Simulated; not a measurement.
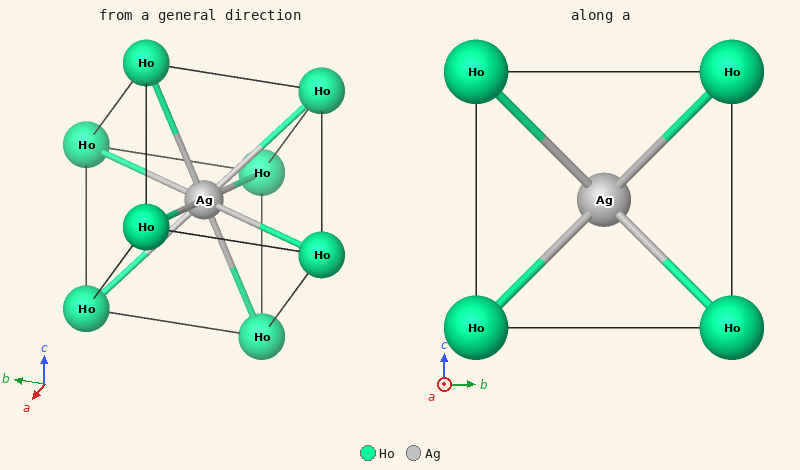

Crystal structure, ball-and-stick style, seen from a general direction and along the a axis. The frame is the conventional unit cell; atoms at its boundary are shown with their periodic copies.

Cell: a = 3.70 Å, b = 3.70 Å, c = 3.70 Å, α = 90.00°, β = 90.00°, γ = 90.00°.

Sticks mark Ag–Ho up to 3.59 Å (cut-off distances).

Q: Formula?

A: HoAg. The cell holds 1 Ho, 1 Ag, counting shared atoms by their share.

Q: Identify the space group.

A: Pm-3m (No. 221), with Ho on 1a and Ag on 1b.

Q: Name the structure type.

A: Caesium chloride (CsCl, B2) type.

Q: Describe the environment of the Ag atoms.

A: Eight Ho in a cubic arrangement at about 3.2 Å.

Q: Describe the bonded network.

A: The bonds build a three-dimensional framework.

The structure comes from a structure type known for this compound. The cell was then strained or its atoms displaced on purpose. It was the input of a calculation with the program.

Run time: the PBE+U single point behind this (2 atoms in its input) needed 5.9 s (wall time) on 2 threads of Arm Neoverse V2, with a peak memory of 0.43 GiB. The host was shared, so the time is rough. The program was a development build.
